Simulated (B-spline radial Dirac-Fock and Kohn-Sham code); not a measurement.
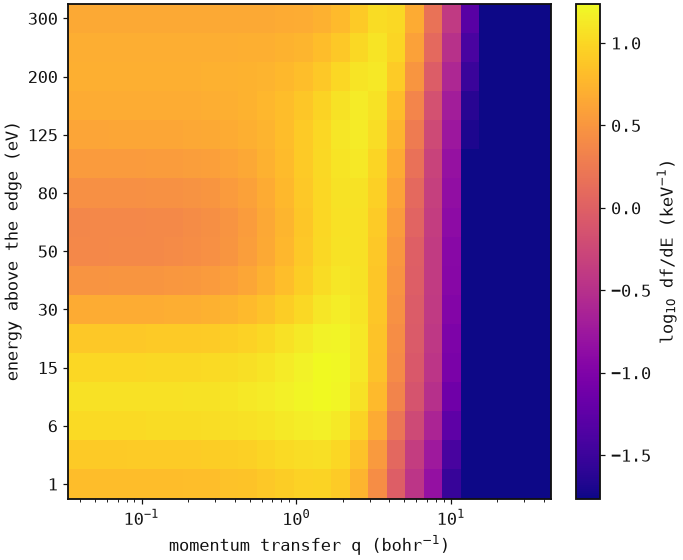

Fig. 1. The generalised oscillator strength of one subshell against momentum transfer and energy above the edge (a Bethe surface; one row an energy, not to scale). The figure is for atomic La, N5 (4d5/2) edge at 102.5 eV. The calculation used first Born approximation, a Dirac–Hartree–Slater potential with a Latter tail, continuum alone (no white lines) (a radial B-spline solver).

At 300 eV above the edge the optical limit (small q) is 4.52 keV⁻¹; the strength rises to 10.7 keV⁻¹ at q ≈ 3.3 bohr⁻¹ and has dropped to half near q ≈ 5.6 bohr⁻¹. At 30 eV above the edge the optical limit is 4.72 keV⁻¹.
